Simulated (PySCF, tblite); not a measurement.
# C5H5BrOSi: geometry, infrared bands and NMR shifts

Wanted: the infrared bands and NMR shifts of C5H5BrOSi (`C#C[C@@]1(Br)C=C1O[SiH3]`), by calculation.

Computed with tblite 0.8.0 and PySCF 2.14.0, with density-fitted response routines of our own, on a single molecule in the gas phase. Atoms count from 0, in the outputs and in this text.

### Step 1. The molecule as given

13 atoms, charge 0, multiplicity 1; geometry from: force field or distance geometry start.

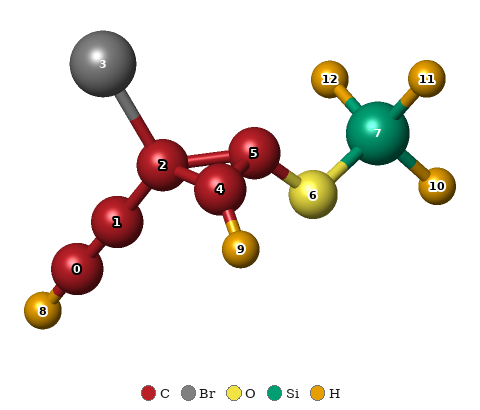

The starting geometry (carbon red, bromine grey, oxygen yellow, silicon teal, hydrogen amber), atoms numbered; sticks join atoms by distance.

### Step 2. Relaxing the molecule with GFN2-xTB

What the job is given:

```
{"job": {"kind": "relax", "xc": "GFN2-xTB", "basis": "xTB"}, "charge": 0, "multiplicity": 1}
C      2.697500    -1.114200    -0.632000
C      1.957900    -0.664900     0.207800
C      1.101400    -0.142200     1.235000
Br     1.185700    -1.127300     2.875300
C      0.776100     1.248500     1.418900
C     -0.220800     0.462400     0.996500
O     -0.854400     0.713200    -0.192800
Si    -2.403000     0.132000    -0.305300
H      3.337700    -1.508100    -1.382100
H      1.069100     2.146600     0.897900
H     -2.960200     0.451800    -1.651400
H     -3.273200     0.748700     0.729400
H     -2.418200    -1.345900    -0.122400
```

On the command line:

```console
> OMP_NUM_THREADS=1 python probes_run.py task.json out
```

This one command runs all jobs of the session in turn.

What it wrote:

```text
step      E/eV     max force
  0    -624.86829    3.055
  1    -625.15648    3.048
  2    -625.54702    1.691
  3    -625.72930    5.793
  4    -625.88306    3.875
  5    -626.05269    1.470
  6    -626.17920    1.002
  7    -626.31806    1.853
  8    -626.39770    0.923
  9    -626.45060    0.681
 10    -626.51112    0.731
 11    -626.56783    0.760
 12    -626.60202    0.605
 13    -626.62715    0.478
 14    -626.64807    0.693
 15    -626.66877    0.633
 16    -626.68235    0.226
 17    -626.68602    0.170
 18    -626.68999    0.175
 19    -626.69358    0.232
 20    -626.69768    0.235
 21    -626.70189    0.198
 22    -626.70656    0.230
 23    -626.71182    0.207
 24    -626.71798    0.205
 25    -626.72500    0.262
 26    -626.73269    0.287
 27    -626.74019    0.261
 28    -626.74666    0.239
 29    -626.75268    0.271
 30    -626.75950    0.307
 31    -626.76708    0.331
 32    -626.77306    0.234
 33    -626.77645    0.120
 34    -626.77845    0.134
 35    -626.78034    0.148
 36    -626.78269    0.178
 37    -626.78479    0.151
 38    -626.78636    0.209
 39    -626.78768    0.130
 40    -626.78920    0.081
 41    -626.79006    0.104
 42    -626.79105    0.084
 43    -626.79185    0.098
 44    -626.79314    0.107
 45    -626.79498    0.184
 46    -626.79727    0.202
 47    -626.79899    0.122
 48    -626.79986    0.067
 49    -626.80054    0.088
 50    -626.80129    0.139
 51    -626.80222    0.163
 52    -626.80332    0.117
 53    -626.80437    0.126
 54    -626.80526    0.111
 55    -626.80594    0.129
 56    -626.80642    0.108
 57    -626.80688    0.067
 58    -626.80745    0.090
 59    -626.80816    0.124
 60    -626.80887    0.140
 61    -626.80943    0.088
 62    -626.80978    0.054
 63    -626.81005    0.051
 64    -626.81036    0.073
 65    -626.81069    0.070
 66    -626.81102    0.086
 67    -626.81140    0.077
 68    -626.81190    0.081
 69    -626.81255    0.085
 70    -626.81333    0.108
 71    -626.81425    0.143
 72    -626.81544    0.141
 73    -626.81703    0.133
 74    -626.81897    0.159
 75    -626.82095    0.128
 76    -626.82268    0.146
 77    -626.82400    0.122
 78    -626.82358    0.174
 79    -626.82535    0.072
 80    -626.82579    0.070
 81    -626.82665    0.061
 82    -626.82700    0.062
 83    -626.82810    0.069
 84    -626.82868    0.052
 85    -626.82942    0.056
 86    -626.82996    0.079
 87    -626.83055    0.092
 88    -626.83129    0.094
 89    -626.83252    0.101
 90    -626.83432    0.138
 91    -626.83636    0.117
 92    -626.83758    0.088
 93    -626.83371    0.265
 94    -626.83860    0.059
 95    -626.83883    0.053
 96    -626.83970    0.037
 97    -626.84030    0.051
 98    -626.84101    0.060
 99    -626.84138    0.039
100    -626.84155    0.041
101    -626.84161    0.022
102    -626.84168    0.022
103    -626.84179    0.031
104    -626.84189    0.040
105    -626.84198    0.026
106    -626.84202    0.016
107    -626.84205    0.014
108    -626.84207    0.014
109    -626.84209    0.020
110    -626.84214    0.022
111    -626.84220    0.028
112    -626.84227    0.019
113    -626.84236    0.037
114    -626.84243    0.021
115    -626.84249    0.024
116    -626.84254    0.023
117    -626.84262    0.043
118    -626.84273    0.049
119    -626.84290    0.053
120    -626.84325    0.050
121    -626.84373    0.059
122    -626.84419    0.075
123    -626.84445    0.070
124    -626.84472    0.022
125    -626.84476    0.008
```

Relaxation path: (not every step is listed)

| step | energy from step 0 (eV) | largest force (eV/Å) |
| --- | --- | --- |
| 0 | 0.0000 | 3.0554 |
| 1 | -0.2882 | 3.0480 |
| 2 | -0.6787 | 1.6913 |
| 3 | -0.8610 | 5.7932 |
| 4 | -1.0148 | 3.8748 |
| 5 | -1.1844 | 1.4704 |
| 6 | -1.3109 | 1.0022 |
| 7 | -1.4498 | 1.8526 |
| 8 | -1.5294 | 0.9226 |
| 19 | -1.8253 | 0.2323 |
| 30 | -1.8912 | 0.3071 |
| 41 | -1.9218 | 0.1039 |
| 52 | -1.9350 | 0.1170 |
| 63 | -1.9418 | 0.0510 |
| 74 | -1.9507 | 0.1586 |
| 85 | -1.9611 | 0.0557 |
| 96 | -1.9714 | 0.0367 |
| 107 | -1.9738 | 0.0144 |
| 118 | -1.9744 | 0.0486 |
| 120 | -1.9750 | 0.0502 |
| 121 | -1.9754 | 0.0587 |
| 122 | -1.9759 | 0.0755 |
| 123 | -1.9762 | 0.0702 |
| 124 | -1.9764 | 0.0222 |
| 125 | -1.9765 | 0.0078 |

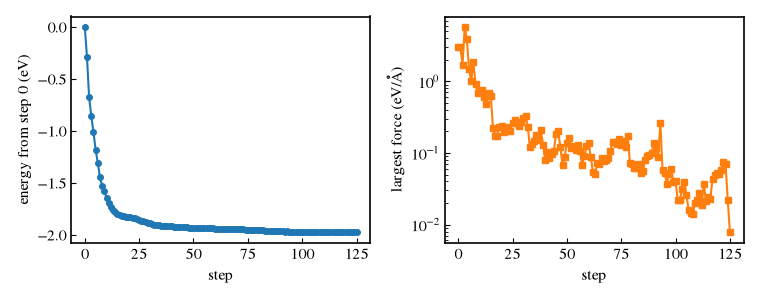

Energy and force, step by step.

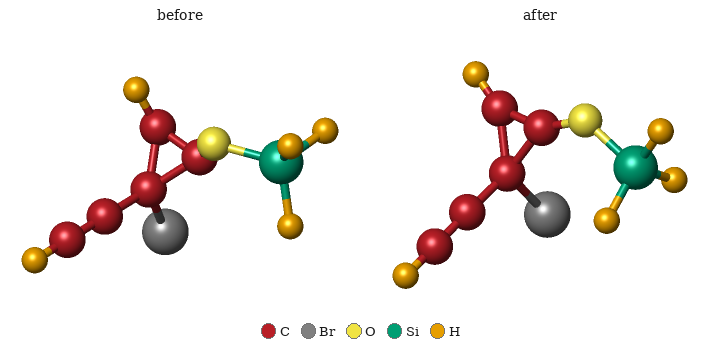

The geometry before (left) and after (right).

Distances of close pairs at the start and the end, largest changes first:

| bond | before (Å) | after (Å) | change (Å) |
| --- | --- | --- | --- |
| C2–Br3 | 1.915 | 2.020 | +0.105 |
| C5–O6 | 1.371 | 1.294 | -0.077 |
| C2–C4 | 1.440 | 1.495 | +0.055 |
| Si7–H10 | 1.492 | 1.453 | -0.039 |
| C4–C5 | 1.338 | 1.309 | -0.029 |
| Si7–H12 | 1.489 | 1.461 | -0.029 |
| Si7–H11 | 1.486 | 1.459 | -0.027 |
| C4–H9 | 1.079 | 1.061 | -0.018 |

The next job starts from the end point, and lists it.

### Step 3. Vibrational analysis with GFN2-xTB

What the job is given:

```
{"job": {"kind": "ir", "xc": "GFN2-xTB", "basis": "xTB"}, "charge": 0, "multiplicity": 1}
C      2.492885    -1.413226    -0.472648
C      1.804671    -0.703722     0.206034
C      0.969690     0.090143     1.034515
Br     0.513745    -0.917953     2.724858
C      0.994400     1.584206     1.086566
C     -0.060621     1.038403     0.537352
O     -1.221525     1.091082    -0.031603
Si    -2.339532    -0.107033    -0.285863
H      3.106271    -2.012177    -1.076348
H      1.545036     2.426220     1.422305
H     -3.213039     0.644040    -1.170854
H     -2.919483    -0.466390     1.003896
H     -1.676885    -1.253107    -0.903266
```

What it wrote:

```text
mode    cm-1     km/mol
  1      37.8      1.33
  2      65.9      0.91
  3      81.9      0.71
  4     116.6      0.21
  5     149.6      1.72
  6     190.7      1.03
  7     270.2      0.83
  8     323.8      1.81
  9     358.3      0.60
 10     465.0      5.22
 11     492.4      2.32
 12     516.0      5.62
 13     579.9     53.62
 14     602.5     55.79
 15     623.8     39.73
 16     646.7     26.42
 17     669.0      8.77
 18     701.7     95.78
 19     736.3    180.71
 20     786.9    243.25
 21     808.6    327.44
 22     852.1     72.85
 23     864.2     40.16
 24     942.6     13.47
 25    1170.5    326.28
 26    1250.4     60.78
 27    1921.8    309.49
 28    2265.5      2.97
 29    2288.3    257.85
 30    2311.5    133.80
 31    2368.8    269.48
 32    3246.9      5.67
 33    3400.2     11.63
```

Which atoms move in the most intense modes:

| cm⁻¹ | km/mol | atoms |
| --- | --- | --- |
| 736 | 180.7 | H10 60 %, H12 19 %, H11 16 % |
| 787 | 243.2 | H11 43 %, H12 42 % |
| 809 | 327.4 | H12 31 %, H11 31 %, H10 25 % |
| 1170 | 326.3 | O6 40 %, C4 31 %, C5 21 % |
| 1922 | 309.5 | C5 64 %, C4 24 % |
| 2288 | 257.9 | H12 79 %, H11 17 % |
| 2312 | 133.8 | H11 80 %, H12 18 % |
| 2369 | 269.5 | H10 97 % |

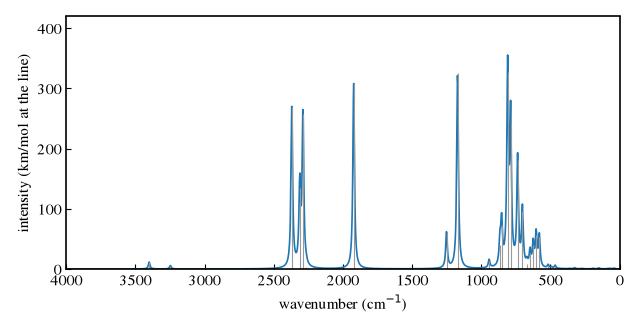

The infrared spectrum from these modes, unscaled. Lines are broadened to a width of 14 cm⁻¹ (Lorentzian).

### Step 4. NMR shieldings: PBE0/pcSseg-1

Same as in step 3 but for these lines:

```diff
@@ -1,2 +1,2 @@
-{"job": {"kind": "ir", "xc": "GFN2-xTB", "basis": "xTB"}, "charge": 0, "multiplicity": 1}
+{"job": {"kind": "nmr", "xc": "PBE0", "basis": "pcSseg-1"}, "charge": 0, "multiplicity": 1}
 C      2.492885    -1.413226    -0.472648
```

Method: GIAO PBE0/pcSseg-1 NMR shielding, non-relativistic, gas phase.

What it wrote:

```text
coarse grid: 57184 points
cycle   1  E = -3131.1285093754  dE =  2.063e-01  |g| = 9.165e-01  |ddm| = 3.895e+00
cycle   2  E = -3131.0505035330  dE =  7.801e-02  |g| = 9.693e-01  |ddm| = 1.411e+00
cycle   3  E = -3131.1925216944  dE = -1.420e-01  |g| = 3.440e-01  |ddm| = 1.089e+00
cycle   4  E = -3131.2130118602  dE = -2.049e-02  |g| = 1.243e-01  |ddm| = 3.887e-01
cycle   5  E = -3131.2164302851  dE = -3.418e-03  |g| = 3.558e-02  |ddm| = 1.169e-01
cycle   6  E = -3131.2166946208  dE = -2.643e-04  |g| = 9.574e-03  |ddm| = 3.016e-02
cycle   7  E = -3131.2167152002  dE = -2.058e-05  |g| = 3.431e-03  |ddm| = 1.257e-02
cycle   8  E = -3131.2167178519  dE = -2.652e-06  |g| = 8.713e-04  |ddm| = 3.831e-03
final grid: 119112 points
cycle   9  E = -3131.2167153801  dE =  1.422e-07  |g| = 1.228e-03  |ddm| = 3.337e-03
cycle  10  E = -3131.2167148566  dE =  5.235e-07  |g| = 1.946e-03  |ddm| = 3.607e-03
cycle  11  E = -3131.2167157379  dE = -8.813e-07  |g| = 2.905e-04  |ddm| = 2.133e-03
cycle  12  E = -3131.2167157588  dE = -2.087e-08  |g| = 4.801e-05  |ddm| = 3.200e-04
cycle  13  E = -3131.2167157593  dE = -4.734e-10  |g| = 1.627e-05  |ddm| = 5.055e-05
converged SCF energy = -3131.2167157593

GIAO shielding tensors (ppm)
atom      isotropic    diamagn.    paramagn.     s11        s22        s33       span
  0 C      109.274     257.884    -148.610     42.583     59.196    226.043    183.460
  1 C       97.514     254.503    -156.989    -11.223      3.181    300.584    311.807
  2 C      136.932     244.072    -107.140     84.017    112.089    214.690    130.672
  3 Br    1765.175    3121.763   -1356.587    700.257   1592.789   3002.479   2302.222
  4 C       97.289     257.744    -160.455     17.263    105.791    168.813    151.550
  5 C       40.395     246.991    -206.596    -74.211     86.038    109.356    183.567
  6 O      252.070     392.714    -140.644    142.633    234.117    379.459    236.826
  7 Si     374.843     878.466    -503.623    338.930    344.936    440.662    101.732
  8 H       29.597      33.787      -4.190     24.561     25.315     38.914     14.353
  9 H       26.029      33.044      -7.016     23.905     24.877     29.304      5.399
 10 H       26.590      28.155      -1.566     22.808     25.152     31.809      9.001
 11 H       26.343      27.930      -1.587     22.930     25.635     30.464      7.534
 12 H       26.245      29.136      -2.891     22.945     25.923     29.867      6.922
```

It took 58 s on 1 thread of Arm Neoverse N1, shared host; peak memory 0.79 GiB.

Shifts follow as δ = σ(reference) − σ, with reference shieldings (ppm) from runs at the same level and on the same kind of geometry: ¹H TMS 31.72, ¹³C TMS 186.9, ²⁹Si TMS 349.2, ¹⁷O H2O 336.1, ⁷⁹Br HBr 2622. The references are single molecules in the gas phase, so shifts against H2O, NH3, PH3, H3PO4 or CFCl3 are not on the usual liquid scales and can be off by tens of ppm. Atoms listed in one row are averaged.

| atoms | environment | σ (ppm) | δ (ppm) | δ scaled to CDCl3 |
| --- | --- | --- | --- | --- |
| C5 | alkene carbon bearing oxygen | 40.4 | 146.5 | 141.1 |
| C4 | β carbon of an enol-ether or enamine type C=C | 97.3 | 89.6 | 85.6 |
| C1 | alkyne carbon | 97.5 | 89.4 | 85.4 |
| C0 | terminal alkyne carbon | 109.3 | 77.7 | 73.9 |
| C2 | three-membered-ring carbon bearing a halogen | 136.9 | 50.0 | 32.0 |
| H9 | hydrogen on a β carbon of an enol-ether or enamine type C=C | 26.03 | 5.69 | 5.47 |
| H10, H11, H12 | hydrogen on a silicon bonded to O | 26.39 | 5.32 | – |
| H8 | hydrogen on a terminal alkyne carbon | 29.60 | 2.12 | 2.10 |
| Br3 | bromine bonded to C | 1765 | 857 | – |
| O6 | oxygen bonded to C, Si | 252.1 | 84.0 | – |
| Si7 | silicon bonded to O, 3 H | 374.8 | -25.7 | – |

The scaled column applies a straight-line fit of computed shieldings to shifts measured in CDCl3, with any fitted terms for Cl, Br or S neighbours (root-mean-square error 0.16 ppm for H, 1.9 ppm for C).

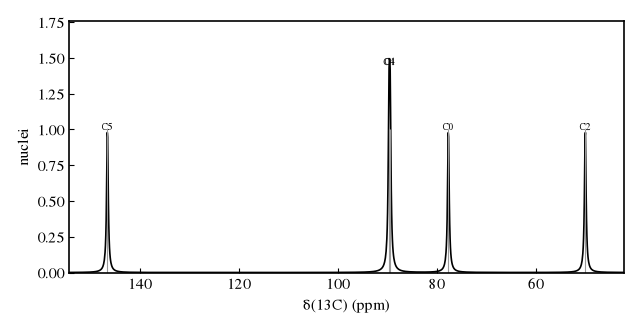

¹³C lines at the computed shifts, without couplings. Lines are broadened to a width of 0.39 ppm (Lorentzian).

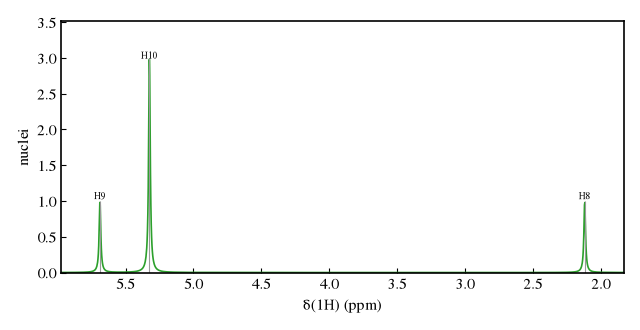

¹H lines at the computed shifts, without couplings. Lines are broadened to a width of 0.01 ppm (Lorentzian).

Charges from the same density, by scheme (e):

| atoms | Mulliken | IAO | Hirshfeld | ESP fit |
| --- | --- | --- | --- | --- |
| C0 | -0.32 | -0.22 | -0.10 | -0.55 |
| C1 | 0.56 | -0.04 | -0.07 | 0.24 |
| C2 | -0.52 | -0.04 | 0.01 | -0.15 |
| Br3 | -0.15 | -0.14 | -0.12 | -0.14 |
| C4 | 0.01 | -0.19 | -0.06 | -0.21 |
| C5 | 0.43 | 0.26 | 0.09 | 0.23 |
| O6 | -0.57 | -0.52 | -0.16 | -0.31 |
| Si7 | 0.68 | 0.88 | 0.42 | 0.63 |

Hirshfeld charges:

C0 -0.10; C1 -0.07; C2 0.01; Br3 -0.12; C4 -0.06; C5 0.09; O6 -0.16; Si7 0.42; H8 0.09; H9 0.09; H10 -0.07; H11 -0.07; H12 -0.06

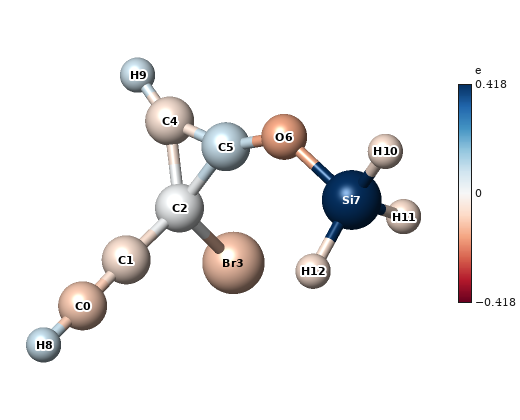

Hirshfeld charges, as colours on the atoms.

Mayer bond orders: C0–C1 2.42, C1–C2 0.77, C2–Br3 1.02, C2–C4 0.94, C4–C5 1.55, C5–O6 1.08, O6–Si7 0.83, C5–C2 1.01.

Ring of atoms C2, C4, C5: NICS(0) -31.5, NICS(1) -6.2, NICS(1)zz -11.6 ppm (means of both faces; NICS(1) differs between them: -7.8 and -4.7).

In rings of three or four atoms NICS is ruled by the nearby σ bonds, so it says little on aromaticity.

### Step 5. Outcome

| quantity | value |
| --- | --- |
| strongest single infrared mode (GFN2-xTB) | 809 cm⁻¹, 327 km/mol |
| zero-point energy (GFN2-xTB) | 45.9 kcal/mol |
| ¹³C shifts against TMS (PBE0/pcSseg-1) | 146.5, 89.6, 89.4, 77.7, 50.0 ppm |
| ¹H shifts against TMS (PBE0/pcSseg-1, means over atoms taken as alike) | 5.69, 5.32, 2.12 ppm |
| ⁷⁹Br shifts against HBr (PBE0/pcSseg-1) | 857 ppm |
| ¹⁷O shifts against H2O (PBE0/pcSseg-1) | 84.0 ppm |
| ²⁹Si shifts against TMS (PBE0/pcSseg-1) | -25.7 ppm |

What this shows: Over 125 steps the energy fell by 1.976 eV; of the close pairs, C2–Br3 changed most, 1.915 to 2.020 Å. No mode is imaginary among the 33: a minimum at this level. The strongest single mode, at 809 cm⁻¹, is spread over several atoms, H12, H11, H10 among them. Unscaled tight-binding wavenumbers are off by several per cent, some by more. Its intensities can rank the bands wrongly. C2 stands next to heavy halogen, whose spin-orbit shielding this run leaves out, so the computed shift lies too far downfield, most of all for carbon beside Br or I. The most deshielded carbon is C5 (alkene carbon bearing oxygen), at 146.5 ppm: an sp2 carbon further deshielded by the attached heteroatom. The most deshielded hydrogen is H9 (hydrogen on a β carbon of an enol-ether or enamine type C=C), at 5.69 ppm: a vinylic proton, deshielded by the sp2 carbon and the C=C anisotropy. At PBE0/pcSseg-1: The widest tensor belongs to Br3: span 2302 ppm, with a paramagnetic part of -1357 ppm. Spin-orbit coupling is left out, which matters for shieldings and couplings at and beside the heavy atoms.
